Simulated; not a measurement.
# Molecular dynamics of C₄H₁₃NSi (part 1 of 4)

The run: molecular dynamics of C₄H₁₃NSi. Method and program: RKS CAM-B3LYP/STO-3G.

It belongs to a series of runs on one base structure; here: dynamics from the last frame of an earlier run. Figures and captions count atoms from 1; the log counts them from 0 in places.

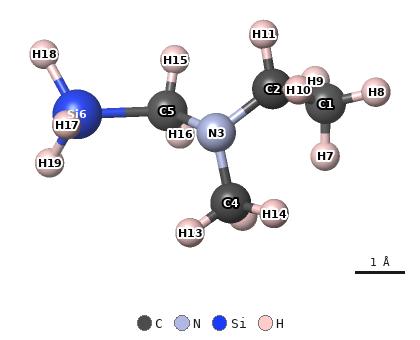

*The structure as given in the input (ball-and-stick view, seen at a tilt; atoms are numbered from 1 in the order of the input).*

Bond lengths as drawn: C–C 1.56 Å, C–H 1.05 to 1.15 Å, C–N 1.46 to 1.53 Å, C–Si 1.87 Å and H–Si 1.42 to 1.49 Å.

**Input**
```yaml
crystal:
  periodic: [false, false, false]
  atoms:
    - { symbol: C, position_ang: [0.4663, -0.565745, -2.247974] }
    - { symbol: C, position_ang: [1.044011, 0.277548, -1.068233] }
    - { symbol: "N", position_ang: [0.549457, -0.058119, 0.264323] }
    - { symbol: C, position_ang: [0.551114, -1.48703, 0.61481] }
    - { symbol: C, position_ang: [-0.798062, 0.632367, 0.489526] }
    - { symbol: Si, position_ang: [-1.225545, 1.357937, 2.159639] }
    - { symbol: H, position_ang: [0.191485, -1.563447, -1.87187] }
    - { symbol: H, position_ang: [1.206742, -0.736231, -3.058645] }
    - { symbol: H, position_ang: [-0.427403, -0.16125, -2.621555] }
    - { symbol: H, position_ang: [2.185459, 0.16172, -1.103804] }
    - { symbol: H, position_ang: [1.037145, 1.360305, -1.388271] }
    - { symbol: H, position_ang: [-0.357745, -1.957619, 0.111848] }
    - { symbol: H, position_ang: [0.436748, -1.661532, 1.661628] }
    - { symbol: H, position_ang: [1.508036, -1.965123, 0.235105] }
    - { symbol: H, position_ang: [-0.761968, 1.504708, -0.116812] }
    - { symbol: H, position_ang: [-1.596768, -0.018975, 0.108549] }
    - { symbol: H, position_ang: [0.009409, 1.42467, 2.990068] }
    - { symbol: H, position_ang: [-1.696837, 2.71121, 2.085028] }
    - { symbol: H, position_ang: [-2.274893, 0.593268, 2.72437] }
basis:
  gaussian: { orbitals: STO-3G }
hamiltonian:
  xc: cam_b3lyp
md:
  timestep: 0.5
  n_steps: 212
  ensemble: nve
  temperature: 200.0
  initial_velocities: maxwell_boltzmann
  seed: 182673
  masses: [{ species: H, mass: 3.016 }]
```

Hardware: 1 thread of Arm Neoverse V1, 24 GiB of memory available, shared host.

Launch command:
```bash
dft run input.yaml --threads 1 --pin off --max-ram 2048MiB --backend cpu --events-out ev --progress --plain --runs-dir out
```

**What the program printed**
```
Engine: dft, aarch64-unknown-linux-gnu
Functional definition: CAM-B3LYP
  parameter alpha = 0.19
  parameter beta = 0.46
  parameter omega = 0.33/bohr
  parameter ac = 0.81
  exchange = (1 - alpha - beta)*b88_x + beta*b88_x_sr(omega) + alpha*exact_x + beta*exact_x_lr(omega)
  correlation = (1 - ac)*vwn5_c + ac*lyp_c
701 factors; integrals over basis functions are off by at most 1.4e-5 eV
308 factors; integrals over basis functions are off by at most 5.5e-7 eV
mean field evaluation 1: about -13559.5623 eV, gradient 1.7e1 eV
mean field evaluation 2: about -13560.2850 eV, gradient 9.7e0 eV
mean field evaluation 4: about -13560.5421 eV, gradient 4.0e-1 eV
mean field evaluation 8: about -13560.4471 eV, gradient 2.4e-3 eV
mean field -13560.44707258 eV, -498.3372383161 hartree, gradient 4.0e-5 eV, S^2 0.000000; 0 other end points of the search recorded, 0 dependent functions left out
the calculation of the forces begins
reference -13560.44718783 eV, -498.3372425515 hartree; 29, 29 occupied and 18, 18 virtual orbitals, 701 factors
md step     0: t =     0.00 fs  T =   200.0 K  F+E_penalty+E_count = -13560.44707258 eV  E_kin = 0.439484 eV  conserved = -13560.00758858 eV  (21 SCF iters)
these checks for a lower state are left out or cut short: starts, cluster_reference, orbital_swaps, neighbouring_geometries, increment
701 factors; integrals over basis functions are off by at most 1.4e-5 eV
308 factors; integrals over basis functions are off by at most 5.5e-7 eV
mean field evaluation 16: about -13560.4216 eV, gradient 6.0e-4 eV
mean field -13560.42155421 eV, -498.3363005334 hartree, gradient 1.3e-5 eV, S^2 0.000000; 0 other end points of the search recorded, 0 dependent functions left out
the calculation of the forces begins
reference -13560.42166949 eV, -498.3363047700 hartree; 29, 29 occupied and 18, 18 virtual orbitals, 701 factors
md step     1: t =     0.50 fs  T =   188.5 K  F+E_penalty+E_count = -13560.42155421 eV  E_kin = 0.414143 eV  conserved = -13560.00741090 eV  (20 SCF iters)
[... from here on the SCF iterations and repeated set-up lines of each step are left out, up to the last step ...]
md step     2: t =     1.00 fs  T =   184.6 K  F+E_penalty+E_count = -13560.41304702 eV  E_kin = 0.405672 eV  conserved = -13560.00737539 eV  (20 SCF iters)
md step     3: t =     1.50 fs  T =   188.7 K  F+E_penalty+E_count = -13560.42218584 eV  E_kin = 0.414702 eV  conserved = -13560.00748377 eV  (20 SCF iters)
md step     4: t =     2.00 fs  T =   200.1 K  F+E_penalty+E_count = -13560.44733382 eV  E_kin = 0.439625 eV  conserved = -13560.00770881 eV  (20 SCF iters)
md step     5: t =     2.50 fs  T =   217.1 K  F+E_penalty+E_count = -13560.48500507 eV  E_kin = 0.477004 eV  conserved = -13560.00800074 eV  (20 SCF iters)
md step     6: t =     3.00 fs  T =   237.7 K  F+E_penalty+E_count = -13560.53063385 eV  E_kin = 0.522333 eV  conserved = -13560.00830109 eV  (20 SCF iters)
md step     7: t =     3.50 fs  T =   259.8 K  F+E_penalty+E_count = -13560.57947757 eV  E_kin = 0.570918 eV  conserved = -13560.00856003 eV  (19 SCF iters)
md step     8: t =     4.00 fs  T =   281.5 K  F+E_penalty+E_count = -13560.62740071 eV  E_kin = 0.618653 eV  conserved = -13560.00874746 eV  (26 SCF iters)
md step     9: t =     4.50 fs  T =   301.5 K  F+E_penalty+E_count = -13560.67135440 eV  E_kin = 0.662496 eV  conserved = -13560.00885813 eV  (26 SCF iters)
md step    10: t =     5.00 fs  T =   318.8 K  F+E_penalty+E_count = -13560.70948847 eV  E_kin = 0.700584 eV  conserved = -13560.00890468 eV  (26 SCF iters)
md step    11: t =     5.50 fs  T =   333.2 K  F+E_penalty+E_count = -13560.74098591 eV  E_kin = 0.732080 eV  conserved = -13560.00890592 eV  (26 SCF iters)
md step    12: t =     6.00 fs  T =   344.5 K  F+E_penalty+E_count = -13560.76579138 eV  E_kin = 0.756916 eV  conserved = -13560.00887546 eV  (26 SCF iters)
md step    13: t =     6.50 fs  T =   352.9 K  F+E_penalty+E_count = -13560.78439711 eV  E_kin = 0.775579 eV  conserved = -13560.00881801 eV  (26 SCF iters)
md step    14: t =     7.00 fs  T =   359.1 K  F+E_penalty+E_count = -13560.79774994 eV  E_kin = 0.789016 eV  conserved = -13560.00873356 eV  (26 SCF iters)
md step    15: t =     7.50 fs  T =   363.4 K  F+E_penalty+E_count = -13560.80722135 eV  E_kin = 0.798595 eV  conserved = -13560.00862600 eV  (26 SCF iters)
md step    16: t =     8.00 fs  T =   366.8 K  F+E_penalty+E_count = -13560.81451121 eV  E_kin = 0.805999 eV  conserved = -13560.00851185 eV  (26 SCF iters)
md step    17: t =     8.50 fs  T =   370.0 K  F+E_penalty+E_count = -13560.82137507 eV  E_kin = 0.812955 eV  conserved = -13560.00841986 eV  (22 SCF iters)
md step    18: t =     9.00 fs  T =   373.5 K  F+E_penalty+E_count = -13560.82918201 eV  E_kin = 0.820800 eV  conserved = -13560.00838160 eV  (26 SCF iters)
md step    19: t =     9.50 fs  T =   377.7 K  F+E_penalty+E_count = -13560.83843880 eV  E_kin = 0.830020 eV  conserved = -13560.00841851 eV  (26 SCF iters)
md step    20: t =    10.00 fs  T =   382.2 K  F+E_penalty+E_count = -13560.84847734 eV  E_kin = 0.839947 eV  conserved = -13560.00853017 eV  (26 SCF iters)
md step    21: t =    10.50 fs  T =   386.3 K  F+E_penalty+E_count = -13560.85746637 eV  E_kin = 0.848773 eV  conserved = -13560.00869336 eV  (26 SCF iters)
md step    22: t =    11.00 fs  T =   388.6 K  F+E_penalty+E_count = -13560.86277546 eV  E_kin = 0.853907 eV  conserved = -13560.00886862 eV  (26 SCF iters)
md step    23: t =    11.50 fs  T =   388.0 K  F+E_penalty+E_count = -13560.86159093 eV  E_kin = 0.852579 eV  conserved = -13560.00901187 eV  (26 SCF iters)
md step    24: t =    12.00 fs  T =   383.4 K  F+E_penalty+E_count = -13560.85160300 eV  E_kin = 0.842517 eV  conserved = -13560.00908559 eV  (26 SCF iters)
md step    25: t =    12.50 fs  T =   374.3 K  F+E_penalty+E_count = -13560.83158821 eV  E_kin = 0.822520 eV  conserved = -13560.00906841 eV  (26 SCF iters)
md step    26: t =    13.00 fs  T =   360.8 K  F+E_penalty+E_count = -13560.80175936 eV  E_kin = 0.792803 eV  conserved = -13560.00895637 eV  (26 SCF iters)
md step    27: t =    13.50 fs  T =   343.6 K  F+E_penalty+E_count = -13560.76383764 eV  E_kin = 0.755076 eV  conserved = -13560.00876179 eV  (26 SCF iters)
md step    28: t =    14.00 fs  T =   324.2 K  F+E_penalty+E_count = -13560.72085378 eV  E_kin = 0.712341 eV  conserved = -13560.00851267 eV  (26 SCF iters)
md step    29: t =    14.50 fs  T =   304.2 K  F+E_penalty+E_count = -13560.67671304 eV  E_kin = 0.668466 eV  conserved = -13560.00824699 eV  (26 SCF iters)
md step    30: t =    15.00 fs  T =   285.6 K  F+E_penalty+E_count = -13560.63559507 eV  E_kin = 0.627588 eV  conserved = -13560.00800753 eV  (21 SCF iters)
md step    31: t =    15.50 fs  T =   270.1 K  F+E_penalty+E_count = -13560.60127794 eV  E_kin = 0.593443 eV  conserved = -13560.00783475 eV  (21 SCF iters)
md step    32: t =    16.00 fs  T =   258.8 K  F+E_penalty+E_count = -13560.57650494 eV  E_kin = 0.568747 eV  conserved = -13560.00775760 eV  (21 SCF iters)
md step    33: t =    16.50 fs  T =   252.5 K  F+E_penalty+E_count = -13560.56253250 eV  E_kin = 0.554747 eV  conserved = -13560.00778589 eV  (21 SCF iters)
md step    34: t =    17.00 fs  T =   250.8 K  F+E_penalty+E_count = -13560.55897943 eV  E_kin = 0.551074 eV  conserved = -13560.00790552 eV  (22 SCF iters)
md step    35: t =    17.50 fs  T =   253.0 K  F+E_penalty+E_count = -13560.56403888 eV  E_kin = 0.555956 eV  conserved = -13560.00808262 eV  (21 SCF iters)
md step    36: t =    18.00 fs  T =   257.9 K  F+E_penalty+E_count = -13560.57500154 eV  E_kin = 0.566729 eV  conserved = -13560.00827236 eV  (23 SCF iters)
md step    37: t =    18.50 fs  T =   264.2 K  F+E_penalty+E_count = -13560.58893808 eV  E_kin = 0.580503 eV  conserved = -13560.00843483 eV  (27 SCF iters)
md step    38: t =    19.00 fs  T =   270.7 K  F+E_penalty+E_count = -13560.60331620 eV  E_kin = 0.594770 eV  conserved = -13560.00854645 eV  (27 SCF iters)
md step    39: t =    19.50 fs  T =   276.6 K  F+E_penalty+E_count = -13560.61636647 eV  E_kin = 0.607760 eV  conserved = -13560.00860695 eV  (27 SCF iters)
md step    40: t =    20.00 fs  T =   281.5 K  F+E_penalty+E_count = -13560.62711143 eV  E_kin = 0.618478 eV  conserved = -13560.00863324 eV  (27 SCF iters)
md step    41: t =    20.50 fs  T =   285.1 K  F+E_penalty+E_count = -13560.63513330 eV  E_kin = 0.626486 eV  conserved = -13560.00864713 eV  (26 SCF iters)
md step    42: t =    21.00 fs  T =   287.4 K  F+E_penalty+E_count = -13560.64026433 eV  E_kin = 0.631603 eV  conserved = -13560.00866086 eV  (26 SCF iters)
md step    43: t =    21.50 fs  T =   288.4 K  F+E_penalty+E_count = -13560.64241168 eV  E_kin = 0.633743 eV  conserved = -13560.00866872 eV  (26 SCF iters)
md step    44: t =    22.00 fs  T =   288.1 K  F+E_penalty+E_count = -13560.64164128 eV  E_kin = 0.632993 eV  conserved = -13560.00864816 eV  (27 SCF iters)
md step    45: t =    22.50 fs  T =   286.7 K  F+E_penalty+E_count = -13560.63848910 eV  E_kin = 0.629915 eV  conserved = -13560.00857439 eV  (27 SCF iters)
md step    46: t =    23.00 fs  T =   284.8 K  F+E_penalty+E_count = -13560.63429905 eV  E_kin = 0.625860 eV  conserved = -13560.00843887 eV  (26 SCF iters)
md step    47: t =    23.50 fs  T =   283.5 K  F+E_penalty+E_count = -13560.63131624 eV  E_kin = 0.623054 eV  conserved = -13560.00826244 eV  (27 SCF iters)
md step    48: t =    24.00 fs  T =   284.1 K  F+E_penalty+E_count = -13560.63233973 eV  E_kin = 0.624244 eV  conserved = -13560.00809582 eV  (27 SCF iters)
md step    49: t =    24.50 fs  T =   287.6 K  F+E_penalty+E_count = -13560.63994276 eV  E_kin = 0.631940 eV  conserved = -13560.00800246 eV  (27 SCF iters)
md step    50: t =    25.00 fs  T =   294.7 K  F+E_penalty+E_count = -13560.65551715 eV  E_kin = 0.647485 eV  conserved = -13560.00803196 eV  (27 SCF iters)
md step    51: t =    25.50 fs  T =   305.1 K  F+E_penalty+E_count = -13560.67853957 eV  E_kin = 0.670343 eV  conserved = -13560.00819611 eV  (27 SCF iters)
md step    52: t =    26.00 fs  T =   317.6 K  F+E_penalty+E_count = -13560.70640601 eV  E_kin = 0.697944 eV  conserved = -13560.00846152 eV  (27 SCF iters)
md step    53: t =    26.50 fs  T =   330.5 K  F+E_penalty+E_count = -13560.73494537 eV  E_kin = 0.726185 eV  conserved = -13560.00876067 eV  (27 SCF iters)
md step    54: t =    27.00 fs  T =   341.5 K  F+E_penalty+E_count = -13560.75944596 eV  E_kin = 0.750429 eV  conserved = -13560.00901700 eV  (23 SCF iters)
md step    55: t =    27.50 fs  T =   348.9 K  F+E_penalty+E_count = -13560.77583854 eV  E_kin = 0.766671 eV  conserved = -13560.00916801 eV  (26 SCF iters)
md step    56: t =    28.00 fs  T =   351.5 K  F+E_penalty+E_count = -13560.78167938 eV  E_kin = 0.772494 eV  conserved = -13560.00918565 eV  (26 SCF iters)
md step    57: t =    28.50 fs  T =   349.3 K  F+E_penalty+E_count = -13560.77665868 eV  E_kin = 0.767600 eV  conserved = -13560.00905907 eV  (26 SCF iters)
md step    58: t =    29.00 fs  T =   343.0 K  F+E_penalty+E_count = -13560.76264277 eV  E_kin = 0.753819 eV  conserved = -13560.00882418 eV  (26 SCF iters)
md step    59: t =    29.50 fs  T =   334.3 K  F+E_penalty+E_count = -13560.74319825 eV  E_kin = 0.734667 eV  conserved = -13560.00853095 eV  (26 SCF iters)
md step    60: t =    30.00 fs  T =   325.2 K  F+E_penalty+E_count = -13560.72282383 eV  E_kin = 0.714585 eV  conserved = -13560.00823920 eV  (26 SCF iters)
md step    61: t =    30.50 fs  T =   317.7 K  F+E_penalty+E_count = -13560.70602188 eV  E_kin = 0.698015 eV  conserved = -13560.00800639 eV  (26 SCF iters)
md step    62: t =    31.00 fs  T =   313.3 K  F+E_penalty+E_count = -13560.69639939 eV  E_kin = 0.688522 eV  conserved = -13560.00787788 eV  (26 SCF iters)
md step    63: t =    31.50 fs  T =   313.1 K  F+E_penalty+E_count = -13560.69597174 eV  E_kin = 0.688097 eV  conserved = -13560.00787502 eV  (26 SCF iters)
md step    64: t =    32.00 fs  T =   317.1 K  F+E_penalty+E_count = -13560.70482846 eV  E_kin = 0.696838 eV  conserved = -13560.00799030 eV  (26 SCF iters)
md step    65: t =    32.50 fs  T =   324.5 K  F+E_penalty+E_count = -13560.72124214 eV  E_kin = 0.713053 eV  conserved = -13560.00818955 eV  (26 SCF iters)
md step    66: t =    33.00 fs  T =   333.9 K  F+E_penalty+E_count = -13560.74219077 eV  E_kin = 0.733770 eV  conserved = -13560.00842076 eV  (26 SCF iters)
md step    67: t =    33.50 fs  T =   343.8 K  F+E_penalty+E_count = -13560.76414405 eV  E_kin = 0.755512 eV  conserved = -13560.00863164 eV  (26 SCF iters)
md step    68: t =    34.00 fs  T =   352.7 K  F+E_penalty+E_count = -13560.78386571 eV  E_kin = 0.775081 eV  conserved = -13560.00878443 eV  (26 SCF iters)
md step    69: t =    34.50 fs  T =   359.6 K  F+E_penalty+E_count = -13560.79899082 eV  E_kin = 0.790124 eV  conserved = -13560.00886706 eV  (26 SCF iters)
md step    70: t =    35.00 fs  T =   363.8 K  F+E_penalty+E_count = -13560.80822009 eV  E_kin = 0.799326 eV  conserved = -13560.00889381 eV  (26 SCF iters)
md step    71: t =    35.50 fs  T =   365.1 K  F+E_penalty+E_count = -13560.81112880 eV  E_kin = 0.802236 eV  conserved = -13560.00889303 eV  (26 SCF iters)
md step    72: t =    36.00 fs  T =   363.5 K  F+E_penalty+E_count = -13560.80775355 eV  E_kin = 0.798862 eV  conserved = -13560.00889133 eV  (22 SCF iters)
md step    73: t =    36.50 fs  T =   359.2 K  F+E_penalty+E_count = -13560.79820379 eV  E_kin = 0.789306 eV  conserved = -13560.00889828 eV  (26 SCF iters)
md step    74: t =    37.00 fs  T =   352.1 K  F+E_penalty+E_count = -13560.78252944 eV  E_kin = 0.773631 eV  conserved = -13560.00889839 eV  (26 SCF iters)
md step    75: t =    37.50 fs  T =   342.3 K  F+E_penalty+E_count = -13560.76094852 eV  E_kin = 0.752092 eV  conserved = -13560.00885696 eV  (26 SCF iters)
md step    76: t =    38.00 fs  T =   330.2 K  F+E_penalty+E_count = -13560.73434510 eV  E_kin = 0.725607 eV  conserved = -13560.00873845 eV  (26 SCF iters)
md step    77: t =    38.50 fs  T =   316.8 K  F+E_penalty+E_count = -13560.70477203 eV  E_kin = 0.696244 eV  conserved = -13560.00852851 eV  (26 SCF iters)
md step    78: t =    39.00 fs  T =   303.7 K  F+E_penalty+E_count = -13560.67562937 eV  E_kin = 0.667379 eV  conserved = -13560.00825069 eV  (26 SCF iters)
md step    79: t =    39.50 fs  T =   292.8 K  F+E_penalty+E_count = -13560.65127725 eV  E_kin = 0.643310 eV  conserved = -13560.00796763 eV  (26 SCF iters)
md step    80: t =    40.00 fs  T =   285.9 K  F+E_penalty+E_count = -13560.63607534 eV  E_kin = 0.628313 eV  conserved = -13560.00776192 eV  (26 SCF iters)
md step    81: t =    40.50 fs  T =   284.6 K  F+E_penalty+E_count = -13560.63313071 eV  E_kin = 0.625425 eV  conserved = -13560.00770557 eV  (26 SCF iters)
md step    82: t =    41.00 fs  T =   289.2 K  F+E_penalty+E_count = -13560.64322221 eV  E_kin = 0.635394 eV  conserved = -13560.00782867 eV  (26 SCF iters)
md step    83: t =    41.50 fs  T =   298.6 K  F+E_penalty+E_count = -13560.66435546 eV  E_kin = 0.656250 eV  conserved = -13560.00810544 eV  (26 SCF iters)
md step    84: t =    42.00 fs  T =   311.1 K  F+E_penalty+E_count = -13560.69215653 eV  E_kin = 0.683693 eV  conserved = -13560.00846370 eV  (26 SCF iters)
md step    85: t =    42.50 fs  T =   324.1 K  F+E_penalty+E_count = -13560.72097025 eV  E_kin = 0.712160 eV  conserved = -13560.00881047 eV  (26 SCF iters)
md step    86: t =    43.00 fs  T =   335.0 K  F+E_penalty+E_count = -13560.74527418 eV  E_kin = 0.736210 eV  conserved = -13560.00906415 eV  (26 SCF iters)
md step    87: t =    43.50 fs  T =   342.1 K  F+E_penalty+E_count = -13560.76094729 eV  E_kin = 0.751773 eV  conserved = -13560.00917465 eV  (26 SCF iters)
md step    88: t =    44.00 fs  T =   344.5 K  F+E_penalty+E_count = -13560.76606556 eV  E_kin = 0.756934 eV  conserved = -13560.00913173 eV  (26 SCF iters)
md step    89: t =    44.50 fs  T =   342.3 K  F+E_penalty+E_count = -13560.76109264 eV  E_kin = 0.752133 eV  conserved = -13560.00895959 eV  (23 SCF iters)
md step    90: t =    45.00 fs  T =   336.7 K  F+E_penalty+E_count = -13560.74852335 eV  E_kin = 0.739816 eV  conserved = -13560.00870766 eV  (26 SCF iters)
md step    91: t =    45.50 fs  T =   329.3 K  F+E_penalty+E_count = -13560.73213863 eV  E_kin = 0.723704 eV  conserved = -13560.00843484 eV  (26 SCF iters)
md step    92: t =    46.00 fs  T =   322.1 K  F+E_penalty+E_count = -13560.71609201 eV  E_kin = 0.707894 eV  conserved = -13560.00819787 eV  (26 SCF iters)
md step    93: t =    46.50 fs  T =   316.7 K  F+E_penalty+E_count = -13560.70403585 eV  E_kin = 0.695998 eV  conserved = -13560.00803739 eV  (26 SCF iters)
md step    94: t =    47.00 fs  T =   314.2 K  F+E_penalty+E_count = -13560.69848255 eV  E_kin = 0.690512 eV  conserved = -13560.00797068 eV  (26 SCF iters)
md step    95: t =    47.50 fs  T =   315.2 K  F+E_penalty+E_count = -13560.70052242 eV  E_kin = 0.692533 eV  conserved = -13560.00798976 eV  (26 SCF iters)
md step    96: t =    48.00 fs  T =   319.4 K  F+E_penalty+E_count = -13560.70992833 eV  E_kin = 0.701862 eV  conserved = -13560.00806663 eV  (26 SCF iters)
md step    97: t =    48.50 fs  T =   326.5 K  F+E_penalty+E_count = -13560.72556574 eV  E_kin = 0.717401 eV  conserved = -13560.00816521 eV  (26 SCF iters)
md step    98: t =    49.00 fs  T =   335.7 K  F+E_penalty+E_count = -13560.74593306 eV  E_kin = 0.737678 eV  conserved = -13560.00825463 eV  (26 SCF iters)
md step    99: t =    49.50 fs  T =   346.5 K  F+E_penalty+E_count = -13560.76962679 eV  E_kin = 0.761306 eV  conserved = -13560.00832069 eV  (26 SCF iters)
md step   100: t =    50.00 fs  T =   358.2 K  F+E_penalty+E_count = -13560.79556428 eV  E_kin = 0.787195 eV  conserved = -13560.00836945 eV  (26 SCF iters)
md step   101: t =    50.50 fs  T =   370.7 K  F+E_penalty+E_count = -13560.82290644 eV  E_kin = 0.814484 eV  conserved = -13560.00842258 eV  (26 SCF iters)
md step   102: t =    51.00 fs  T =   383.3 K  F+E_penalty+E_count = -13560.85075140 eV  E_kin = 0.842246 eV  conserved = -13560.00850551 eV  (26 SCF iters)
md step   103: t =    51.50 fs  T =   395.5 K  F+E_penalty+E_count = -13560.87777588 eV  E_kin = 0.869143 eV  conserved = -13560.00863278 eV  (26 SCF iters)
md step   104: t =    52.00 fs  T =   406.5 K  F+E_penalty+E_count = -13560.90203866 eV  E_kin = 0.893242 eV  conserved = -13560.00879647 eV  (26 SCF iters)
md step   105: t =    52.50 fs  T =   415.1 K  F+E_penalty+E_count = -13560.92111431 eV  E_kin = 0.912151 eV  conserved = -13560.00896373 eV  (26 SCF iters)
```

Time and hardware: the CAM-B3LYP/STO-3G dynamics run behind this (19 atoms in its input) took 19 min on one thread of Arm Neoverse V1. The machine was shared, and the program was a development build.
